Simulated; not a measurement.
**AlH3OF2: molecular dynamics (part 1 of 3)**

- system: AlH3OF2
- method: RKS PBE-D4/def2-SVP

It belongs to a series of runs on one base structure; here: dynamics from the highest image of the converged band. Figures and captions count atoms from 1; the log counts them from 0 in places.

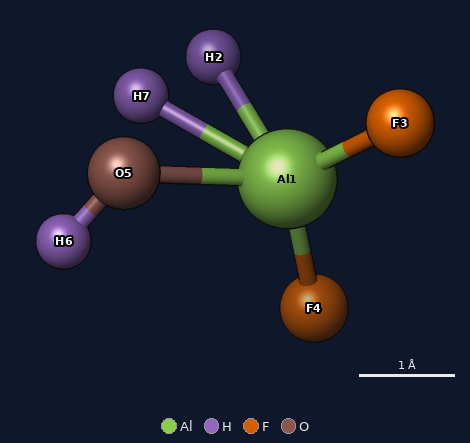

Fig. 1: The input geometry (ball-and-stick view, seen at a tilt; atoms are numbered from 1 in the order of the input). Sticks mark near contacts. Bond lengths as drawn: Al–F 1.67 Å, Al–H 1.76 to 1.80 Å, Al–O 1.84 Å and H–O 0.98 Å.

Results in brief

```csv
quantity,value
outcome,finished
mean temperature over the second half,604 K
trajectory,"200 steps, 100 fs"
ensemble,nve
temperature in the input,100.0 K
time step,0.5 fs
potential energy (last step),−14111.8046 eV
mean-field energy (last step),−14111.7147 eV
largest force (length of the vector) (last step),1.420 eV/Å
hardware,"1 thread of Arm Neoverse V2, 24 GiB of memory available, shared host"
wall time,5.4 min
peak memory,0.14 GiB
```

So short a trajectory is not equilibrated.

Input
```yaml
crystal:
  periodic: [false, false, false]
  atoms:
    - { symbol: Al, position_ang: [0.056315, -0.248915, -0.062737] }
    - { symbol: H, position_ang: [0.005786, -0.058359, 1.689482] }
    - { symbol: F, position_ang: [1.460746, 0.363945, -0.72056] }
    - { symbol: F, position_ang: [-1.421767, 0.086147, -0.770075] }
    - { symbol: O, position_ang: [0.154051, -1.971495, 0.586088] }
    - { symbol: H, position_ang: [-0.598445, -2.587228, 0.487911] }
    - { symbol: H, position_ang: [0.014613, -1.109194, 1.513889] }
basis:
  gaussian: { orbitals: def2-SVP }
hamiltonian:
  xc: pbe
  dispersion: d4
md:
  timestep: 0.5
  n_steps: 200
  ensemble: nve
  temperature: 100.0
  initial_velocities: maxwell_boltzmann
  seed: 9117
```

Launched with:
```bash
dft run input.yaml --threads 1 --pin off --max-ram 2048MiB --backend cpu --events-out ev --progress --plain --runs-dir out
```

Output
```
Engine: dft, aarch64-unknown-linux-gnu
Functional definition: PBE
  parameter kappa = 0.804
  parameter beta = 0.06672455060314922
  exchange = pbe_x(kappa = kappa, mu = beta*pi^2/3)
  correlation = pbe_c(beta = beta)
806 factors; their error is unknown
mean field evaluation 1: about -14103.4124 eV, gradient 7.0e1 eV
mean field evaluation 2: about -14071.1305 eV, gradient 1.5e2 eV
mean field evaluation 4: about -14111.2470 eV, gradient 8.8e0 eV
mean field evaluation 8: about -14111.3855 eV, gradient 2.7e-1 eV
mean field evaluation 16: about -14111.3429 eV, gradient 1.3e-4 eV
mean field -14111.34285450 eV, -518.5822848910 hartree, gradient 3.7e-5 eV, S^2 0.000000; 0 other end points of the search recorded, 0 dependent functions left out
the calculation of the forces begins
reference -14111.34289390 eV, -518.5822863391 hartree; 21, 21 occupied and 54, 54 virtual orbitals, 806 factors
md step     0: t =     0.00 fs  T =   100.0 K  F+E_penalty+E_count = -14111.43347689 eV  E_kin = 0.064630 eV  conserved = -14111.36884689 eV  (26 SCF iters)
these checks for a lower state are left out or cut short: starts, cluster_reference, orbital_swaps, neighbouring_geometries, increment
806 factors; their error is unknown
mean field -14111.34054042 eV, -518.5821998504 hartree, gradient 6.3e-6 eV, S^2 0.000000; 0 other end points of the search recorded, 0 dependent functions left out
the calculation of the forces begins
reference -14111.34057986 eV, -518.5822012997 hartree; 21, 21 occupied and 54, 54 virtual orbitals, 806 factors
md step     1: t =     0.50 fs  T =    96.5 K  F+E_penalty+E_count = -14111.43116046 eV  E_kin = 0.062388 eV  conserved = -14111.36877246 eV  (28 SCF iters)
[... from here on the SCF iterations and repeated set-up lines of each step are left out, up to the last step ...]
md step     2: t =     1.00 fs  T =    87.3 K  F+E_penalty+E_count = -14111.42505351 eV  E_kin = 0.056428 eV  conserved = -14111.36862536 eV  (29 SCF iters)
md step     3: t =     1.50 fs  T =    75.7 K  F+E_penalty+E_count = -14111.41739839 eV  E_kin = 0.048929 eV  conserved = -14111.36846915 eV  (29 SCF iters)
md step     4: t =     2.00 fs  T =    65.4 K  F+E_penalty+E_count = -14111.41062187 eV  E_kin = 0.042264 eV  conserved = -14111.36835817 eV  (29 SCF iters)
md step     5: t =     2.50 fs  T =    59.0 K  F+E_penalty+E_count = -14111.40646724 eV  E_kin = 0.038143 eV  conserved = -14111.36832416 eV  (29 SCF iters)
md step     6: t =     3.00 fs  T =    57.4 K  F+E_penalty+E_count = -14111.40547386 eV  E_kin = 0.037100 eV  conserved = -14111.36837340 eV  (29 SCF iters)
md step     7: t =     3.50 fs  T =    59.4 K  F+E_penalty+E_count = -14111.40687447 eV  E_kin = 0.038388 eV  conserved = -14111.36848633 eV  (29 SCF iters)
md step     8: t =     4.00 fs  T =    62.4 K  F+E_penalty+E_count = -14111.40891929 eV  E_kin = 0.040301 eV  conserved = -14111.36861869 eV  (29 SCF iters)
md step     9: t =     4.50 fs  T =    63.2 K  F+E_penalty+E_count = -14111.40958843 eV  E_kin = 0.040878 eV  conserved = -14111.36871049 eV  (29 SCF iters)
md step    10: t =     5.00 fs  T =    60.1 K  F+E_penalty+E_count = -14111.40753563 eV  E_kin = 0.038829 eV  conserved = -14111.36870712 eV  (29 SCF iters)
md step    11: t =     5.50 fs  T =    53.1 K  F+E_penalty+E_count = -14111.40291079 eV  E_kin = 0.034318 eV  conserved = -14111.36859311 eV  (29 SCF iters)
md step    12: t =     6.00 fs  T =    45.1 K  F+E_penalty+E_count = -14111.39754924 eV  E_kin = 0.029131 eV  conserved = -14111.36841848 eV  (29 SCF iters)
md step    13: t =     6.50 fs  T =    40.0 K  F+E_penalty+E_count = -14111.39416621 eV  E_kin = 0.025881 eV  conserved = -14111.36828511 eV  (29 SCF iters)
md step    14: t =     7.00 fs  T =    41.0 K  F+E_penalty+E_count = -14111.39480234 eV  E_kin = 0.026519 eV  conserved = -14111.36828333 eV  (21 SCF iters)
md step    15: t =     7.50 fs  T =    48.0 K  F+E_penalty+E_count = -14111.39947406 eV  E_kin = 0.031051 eV  conserved = -14111.36842286 eV  (29 SCF iters)
md step    16: t =     8.00 fs  T =    57.9 K  F+E_penalty+E_count = -14111.40603129 eV  E_kin = 0.037408 eV  conserved = -14111.36862369 eV  (29 SCF iters)
md step    17: t =     8.50 fs  T =    65.9 K  F+E_penalty+E_count = -14111.41135342 eV  E_kin = 0.042577 eV  conserved = -14111.36877635 eV  (29 SCF iters)
md step    18: t =     9.00 fs  T =    68.4 K  F+E_penalty+E_count = -14111.41301113 eV  E_kin = 0.044198 eV  conserved = -14111.36881303 eV  (27 SCF iters)
md step    19: t =     9.50 fs  T =    64.4 K  F+E_penalty+E_count = -14111.41033684 eV  E_kin = 0.041603 eV  conserved = -14111.36873422 eV  (29 SCF iters)
md step    20: t =    10.00 fs  T =    55.5 K  F+E_penalty+E_count = -14111.40446832 eV  E_kin = 0.035879 eV  conserved = -14111.36858900 eV  (29 SCF iters)
md step    21: t =    10.50 fs  T =    45.1 K  F+E_penalty+E_count = -14111.39762057 eV  E_kin = 0.029180 eV  conserved = -14111.36844041 eV  (29 SCF iters)
md step    22: t =    11.00 fs  T =    36.8 K  F+E_penalty+E_count = -14111.39210205 eV  E_kin = 0.023762 eV  conserved = -14111.36834053 eV  (29 SCF iters)
md step    23: t =    11.50 fs  T =    32.7 K  F+E_penalty+E_count = -14111.38948104 eV  E_kin = 0.021162 eV  conserved = -14111.36831862 eV  (22 SCF iters)
md step    24: t =    12.00 fs  T =    33.6 K  F+E_penalty+E_count = -14111.39010567 eV  E_kin = 0.021727 eV  conserved = -14111.36837877 eV  (29 SCF iters)
md step    25: t =    12.50 fs  T =    38.0 K  F+E_penalty+E_count = -14111.39303971 eV  E_kin = 0.024541 eV  conserved = -14111.36849880 eV  (29 SCF iters)
md step    26: t =    13.00 fs  T =    43.0 K  F+E_penalty+E_count = -14111.39642357 eV  E_kin = 0.027791 eV  conserved = -14111.36863286 eV  (29 SCF iters)
md step    27: t =    13.50 fs  T =    45.6 K  F+E_penalty+E_count = -14111.39821397 eV  E_kin = 0.029494 eV  conserved = -14111.36872029 eV  (29 SCF iters)
md step    28: t =    14.00 fs  T =    44.0 K  F+E_penalty+E_count = -14111.39713553 eV  E_kin = 0.028427 eV  conserved = -14111.36870812 eV  (29 SCF iters)
md step    29: t =    14.50 fs  T =    38.5 K  F+E_penalty+E_count = -14111.39347443 eV  E_kin = 0.024889 eV  conserved = -14111.36858546 eV  (29 SCF iters)
md step    30: t =    15.00 fs  T =    32.2 K  F+E_penalty+E_count = -14111.38919662 eV  E_kin = 0.020789 eV  conserved = -14111.36840799 eV  (29 SCF iters)
md step    31: t =    15.50 fs  T =    29.1 K  F+E_penalty+E_count = -14111.38705785 eV  E_kin = 0.018778 eV  conserved = -14111.36828035 eV  (29 SCF iters)
md step    32: t =    16.00 fs  T =    32.1 K  F+E_penalty+E_count = -14111.38901144 eV  E_kin = 0.020722 eV  conserved = -14111.36828948 eV  (29 SCF iters)
md step    33: t =    16.50 fs  T =    41.0 K  F+E_penalty+E_count = -14111.39491121 eV  E_kin = 0.026474 eV  conserved = -14111.36843756 eV  (29 SCF iters)
md step    34: t =    17.00 fs  T =    52.4 K  F+E_penalty+E_count = -14111.40248241 eV  E_kin = 0.033844 eV  conserved = -14111.36863872 eV  (29 SCF iters)
md step    35: t =    17.50 fs  T =    61.6 K  F+E_penalty+E_count = -14111.40860613 eV  E_kin = 0.039823 eV  conserved = -14111.36878333 eV  (29 SCF iters)
md step    36: t =    18.00 fs  T =    65.3 K  F+E_penalty+E_count = -14111.41098641 eV  E_kin = 0.042179 eV  conserved = -14111.36880781 eV  (29 SCF iters)
md step    37: t =    18.50 fs  T =    62.6 K  F+E_penalty+E_count = -14111.40915905 eV  E_kin = 0.040442 eV  conserved = -14111.36871728 eV  (26 SCF iters)
md step    38: t =    19.00 fs  T =    55.5 K  F+E_penalty+E_count = -14111.40446285 eV  E_kin = 0.035899 eV  conserved = -14111.36856344 eV  (29 SCF iters)
md step    39: t =    19.50 fs  T =    47.7 K  F+E_penalty+E_count = -14111.39926713 eV  E_kin = 0.030857 eV  conserved = -14111.36840980 eV  (29 SCF iters)
md step    40: t =    20.00 fs  T =    42.8 K  F+E_penalty+E_count = -14111.39597695 eV  E_kin = 0.027669 eV  conserved = -14111.36830775 eV  (29 SCF iters)
md step    41: t =    20.50 fs  T =    43.2 K  F+E_penalty+E_count = -14111.39620869 eV  E_kin = 0.027923 eV  conserved = -14111.36828543 eV  (29 SCF iters)
md step    42: t =    21.00 fs  T =    49.5 K  F+E_penalty+E_count = -14111.40032742 eV  E_kin = 0.031982 eV  conserved = -14111.36834554 eV  (29 SCF iters)
md step    43: t =    21.50 fs  T =    60.2 K  F+E_penalty+E_count = -14111.40740395 eV  E_kin = 0.038939 eV  conserved = -14111.36846494 eV  (29 SCF iters)
md step    44: t =    22.00 fs  T =    72.7 K  F+E_penalty+E_count = -14111.41559682 eV  E_kin = 0.047000 eV  conserved = -14111.36859633 eV  (29 SCF iters)
md step    45: t =    22.50 fs  T =    83.9 K  F+E_penalty+E_count = -14111.42291064 eV  E_kin = 0.054232 eV  conserved = -14111.36867905 eV  (29 SCF iters)
md step    46: t =    23.00 fs  T =    92.0 K  F+E_penalty+E_count = -14111.42814527 eV  E_kin = 0.059482 eV  conserved = -14111.36866279 eV  (29 SCF iters)
md step    47: t =    23.50 fs  T =    97.6 K  F+E_penalty+E_count = -14111.43164665 eV  E_kin = 0.063105 eV  conserved = -14111.36854214 eV  (28 SCF iters)
md step    48: t =    24.00 fs  T =   103.6 K  F+E_penalty+E_count = -14111.43534328 eV  E_kin = 0.066965 eV  conserved = -14111.36837812 eV  (27 SCF iters)
md step    49: t =    24.50 fs  T =   113.7 K  F+E_penalty+E_count = -14111.44178422 eV  E_kin = 0.073510 eV  conserved = -14111.36827469 eV  (27 SCF iters)
md step    50: t =    25.00 fs  T =   130.4 K  F+E_penalty+E_count = -14111.45256597 eV  E_kin = 0.084256 eV  conserved = -14111.36830972 eV  (28 SCF iters)
md step    51: t =    25.50 fs  T =   152.7 K  F+E_penalty+E_count = -14111.46717437 eV  E_kin = 0.098701 eV  conserved = -14111.36847347 eV  (27 SCF iters)
md step    52: t =    26.00 fs  T =   177.1 K  F+E_penalty+E_count = -14111.48312982 eV  E_kin = 0.114455 eV  conserved = -14111.36867468 eV  (28 SCF iters)
md step    53: t =    26.50 fs  T =   198.9 K  F+E_penalty+E_count = -14111.49734635 eV  E_kin = 0.128537 eV  conserved = -14111.36880932 eV  (27 SCF iters)
md step    54: t =    27.00 fs  T =   214.9 K  F+E_penalty+E_count = -14111.50771758 eV  E_kin = 0.138893 eV  conserved = -14111.36882452 eV  (27 SCF iters)
md step    55: t =    27.50 fs  T =   224.7 K  F+E_penalty+E_count = -14111.51396090 eV  E_kin = 0.145226 eV  conserved = -14111.36873462 eV  (28 SCF iters)
md step    56: t =    28.00 fs  T =   230.3 K  F+E_penalty+E_count = -14111.51744614 eV  E_kin = 0.148851 eV  conserved = -14111.36859500 eV  (25 SCF iters)
md step    57: t =    28.50 fs  T =   235.0 K  F+E_penalty+E_count = -14111.52036577 eV  E_kin = 0.151899 eV  conserved = -14111.36846713 eV  (28 SCF iters)
md step    58: t =    29.00 fs  T =   242.0 K  F+E_penalty+E_count = -14111.52477280 eV  E_kin = 0.156377 eV  conserved = -14111.36839600 eV  (28 SCF iters)
md step    59: t =    29.50 fs  T =   252.9 K  F+E_penalty+E_count = -14111.53185756 eV  E_kin = 0.163457 eV  conserved = -14111.36840065 eV  (27 SCF iters)
md step    60: t =    30.00 fs  T =   267.9 K  F+E_penalty+E_count = -14111.54162808 eV  E_kin = 0.173154 eV  conserved = -14111.36847366 eV  (27 SCF iters)
md step    61: t =    30.50 fs  T =   285.4 K  F+E_penalty+E_count = -14111.55302067 eV  E_kin = 0.184437 eV  conserved = -14111.36858349 eV  (27 SCF iters)
md step    62: t =    31.00 fs  T =   302.8 K  F+E_penalty+E_count = -14111.56440114 eV  E_kin = 0.195720 eV  conserved = -14111.36868070 eV  (27 SCF iters)
md step    63: t =    31.50 fs  T =   318.2 K  F+E_penalty+E_count = -14111.57434573 eV  E_kin = 0.205634 eV  conserved = -14111.36871163 eV  (27 SCF iters)
md step    64: t =    32.00 fs  T =   330.8 K  F+E_penalty+E_count = -14111.58247033 eV  E_kin = 0.213828 eV  conserved = -14111.36864218 eV  (27 SCF iters)
md step    65: t =    32.50 fs  T =   342.6 K  F+E_penalty+E_count = -14111.58992790 eV  E_kin = 0.221442 eV  conserved = -14111.36848617 eV  (27 SCF iters)
md step    66: t =    33.00 fs  T =   357.2 K  F+E_penalty+E_count = -14111.59915809 eV  E_kin = 0.230842 eV  conserved = -14111.36831647 eV  (27 SCF iters)
md step    67: t =    33.50 fs  T =   378.3 K  F+E_penalty+E_count = -14111.61275551 eV  E_kin = 0.244520 eV  conserved = -14111.36823521 eV  (27 SCF iters)
md step    68: t =    34.00 fs  T =   407.9 K  F+E_penalty+E_count = -14111.63193024 eV  E_kin = 0.263621 eV  conserved = -14111.36830923 eV  (27 SCF iters)
md step    69: t =    34.50 fs  T =   444.1 K  F+E_penalty+E_count = -14111.65552699 eV  E_kin = 0.287010 eV  conserved = -14111.36851721 eV  (27 SCF iters)
md step    70: t =    35.00 fs  T =   482.1 K  F+E_penalty+E_count = -14111.68035976 eV  E_kin = 0.311599 eV  conserved = -14111.36876030 eV  (27 SCF iters, 3 dispersion substeps)
md step    71: t =    35.50 fs  T =   516.4 K  F+E_penalty+E_count = -14111.70269958 eV  E_kin = 0.333771 eV  conserved = -14111.36892851 eV  (27 SCF iters, 3 dispersion substeps)
md step    72: t =    36.00 fs  T =   543.1 K  F+E_penalty+E_count = -14111.71994866 eV  E_kin = 0.350985 eV  conserved = -14111.36896340 eV  (27 SCF iters, 3 dispersion substeps)
md step    73: t =    36.50 fs  T =   561.2 K  F+E_penalty+E_count = -14111.73155602 eV  E_kin = 0.362680 eV  conserved = -14111.36887633 eV  (27 SCF iters, 3 dispersion substeps)
md step    74: t =    37.00 fs  T =   572.7 K  F+E_penalty+E_count = -14111.73888047 eV  E_kin = 0.370157 eV  conserved = -14111.36872326 eV  (27 SCF iters, 3 dispersion substeps)
md step    75: t =    37.50 fs  T =   581.4 K  F+E_penalty+E_count = -14111.74433345 eV  E_kin = 0.375762 eV  conserved = -14111.36857173 eV  (25 SCF iters, 3 dispersion substeps)
md step    76: t =    38.00 fs  T =   590.8 K  F+E_penalty+E_count = -14111.75031856 eV  E_kin = 0.381843 eV  conserved = -14111.36847515 eV  (27 SCF iters, 3 dispersion substeps)
md step    77: t =    38.50 fs  T =   603.3 K  F+E_penalty+E_count = -14111.75836849 eV  E_kin = 0.389906 eV  conserved = -14111.36846233 eV  (25 SCF iters, 3 dispersion substeps)
md step    78: t =    39.00 fs  T =   619.1 K  F+E_penalty+E_count = -14111.76867106 eV  E_kin = 0.400136 eV  conserved = -14111.36853488 eV  (27 SCF iters, 3 dispersion substeps)
md step    79: t =    39.50 fs  T =   636.5 K  F+E_penalty+E_count = -14111.78004346 eV  E_kin = 0.411376 eV  conserved = -14111.36866740 eV  (27 SCF iters, 3 dispersion substeps)
md step    80: t =    40.00 fs  T =   652.2 K  F+E_penalty+E_count = -14111.79035363 eV  E_kin = 0.421544 eV  conserved = -14111.36880947 eV  (27 SCF iters, 3 dispersion substeps)
md step    81: t =    40.50 fs  T =   662.9 K  F+E_penalty+E_count = -14111.79733729 eV  E_kin = 0.428442 eV  conserved = -14111.36889494 eV  (27 SCF iters, 3 dispersion substeps)
md step    82: t =    41.00 fs  T =   666.5 K  F+E_penalty+E_count = -14111.79964493 eV  E_kin = 0.430781 eV  conserved = -14111.36886430 eV  (27 SCF iters, 3 dispersion substeps)
md step    83: t =    41.50 fs  T =   663.9 K  F+E_penalty+E_count = -14111.79775405 eV  E_kin = 0.429055 eV  conserved = -14111.36869919 eV  (27 SCF iters, 3 dispersion substeps)
md step    84: t =    42.00 fs  T =   658.8 K  F+E_penalty+E_count = -14111.79421264 eV  E_kin = 0.425760 eV  conserved = -14111.36845275 eV  (27 SCF iters, 3 dispersion substeps)
md step    85: t =    42.50 fs  T =   656.9 K  F+E_penalty+E_count = -14111.79278953 eV  E_kin = 0.424548 eV  conserved = -14111.36824118 eV  (27 SCF iters, 3 dispersion substeps)
md step    86: t =    43.00 fs  T =   663.0 K  F+E_penalty+E_count = -14111.79670251 eV  E_kin = 0.428523 eV  conserved = -14111.36817977 eV  (27 SCF iters, 3 dispersion substeps)
md step    87: t =    43.50 fs  T =   678.6 K  F+E_penalty+E_count = -14111.80689126 eV  E_kin = 0.438589 eV  conserved = -14111.36830182 eV  (27 SCF iters, 3 dispersion substeps)
md step    88: t =    44.00 fs  T =   700.9 K  F+E_penalty+E_count = -14111.82151855 eV  E_kin = 0.452986 eV  conserved = -14111.36853288 eV  (27 SCF iters, 3 dispersion substeps)
md step    89: t =    44.50 fs  T =   724.6 K  F+E_penalty+E_count = -14111.83707255 eV  E_kin = 0.468326 eV  conserved = -14111.36874649 eV  (27 SCF iters, 3 dispersion substeps)
md step    90: t =    45.00 fs  T =   744.9 K  F+E_penalty+E_count = -14111.85026865 eV  E_kin = 0.481421 eV  conserved = -14111.36884765 eV  (27 SCF iters, 3 dispersion substeps)
md step    91: t =    45.50 fs  T =   759.3 K  F+E_penalty+E_count = -14111.85952022 eV  E_kin = 0.490704 eV  conserved = -14111.36881622 eV  (27 SCF iters, 3 dispersion substeps)
md step    92: t =    46.00 fs  T =   768.4 K  F+E_penalty+E_count = -14111.86529553 eV  E_kin = 0.496600 eV  conserved = -14111.36869546 eV  (27 SCF iters, 3 dispersion substeps)
md step    93: t =    46.50 fs  T =   775.1 K  F+E_penalty+E_count = -14111.86948495 eV  E_kin = 0.500930 eV  conserved = -14111.36855493 eV  (27 SCF iters, 3 dispersion substeps)
md step    94: t =    47.00 fs  T =   782.7 K  F+E_penalty+E_count = -14111.87431971 eV  E_kin = 0.505861 eV  conserved = -14111.36845868 eV  (25 SCF iters, 3 dispersion substeps)
md step    95: t =    47.50 fs  T =   793.6 K  F+E_penalty+E_count = -14111.88134988 eV  E_kin = 0.512903 eV  conserved = -14111.36844726 eV  (27 SCF iters, 3 dispersion substeps)
md step    96: t =    48.00 fs  T =   808.1 K  F+E_penalty+E_count = -14111.89078359 eV  E_kin = 0.522252 eV  conserved = -14111.36853111 eV  (27 SCF iters, 3 dispersion substeps)
md step    97: t =    48.50 fs  T =   824.1 K  F+E_penalty+E_count = -14111.90131385 eV  E_kin = 0.532625 eV  conserved = -14111.36868879 eV  (27 SCF iters, 3 dispersion substeps)
md step    98: t =    49.00 fs  T =   838.0 K  F+E_penalty+E_count = -14111.91046771 eV  E_kin = 0.541599 eV  conserved = -14111.36886911 eV  (26 SCF iters, 3 dispersion substeps)
md step    99: t =    49.50 fs  T =   845.5 K  F+E_penalty+E_count = -14111.91543769 eV  E_kin = 0.546438 eV  conserved = -14111.36899930 eV  (26 SCF iters, 3 dispersion substeps)
md step   100: t =    50.00 fs  T =   843.6 K  F+E_penalty+E_count = -14111.91422991 eV  E_kin = 0.545221 eV  conserved = -14111.36900936 eV  (27 SCF iters, 3 dispersion substeps)
md step   101: t =    50.50 fs  T =   832.2 K  F+E_penalty+E_count = -14111.90673820 eV  E_kin = 0.537869 eV  conserved = -14111.36886881 eV  (27 SCF iters, 3 dispersion substeps)
md step   102: t =    51.00 fs  T =   814.7 K  F+E_penalty+E_count = -14111.89517012 eV  E_kin = 0.526549 eV  conserved = -14111.36862111 eV  (27 SCF iters, 3 dispersion substeps)
md step   103: t =    51.50 fs  T =   796.8 K  F+E_penalty+E_count = -14111.88334457 eV  E_kin = 0.514966 eV  conserved = -14111.36837837 eV  (27 SCF iters, 3 dispersion substeps)
md step   104: t =    52.00 fs  T =   784.0 K  F+E_penalty+E_count = -14111.87497332 eV  E_kin = 0.506711 eV  conserved = -14111.36826190 eV  (27 SCF iters, 3 dispersion substeps)
```
